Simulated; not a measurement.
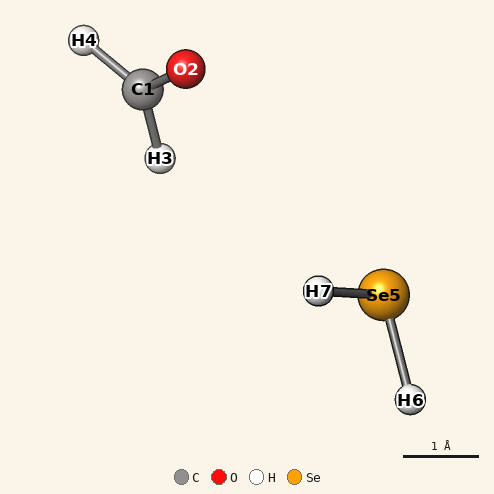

Simulated data, not a measurement (program: the program).

Geometry: a pair of rigid molecules at a changed separation.

Estimate the angles O2–C1–H3, O2–C1–H4, H3–C1–H4, H6–Se5–H7.

```tsv
angle	degrees
O2–C1–H3	121.7
O2–C1–H4	121.7
H3–C1–H4	116.6
H6–Se5–H7	91.8
```

Run time: the PBE-D4/def2-TZVPPD run behind this (7 atoms in its input) took 1.3 s (wall time) on 4 threads of Intel Xeon Platinum 8259CL. The host was shared, so the time is rough. The program was a development build.
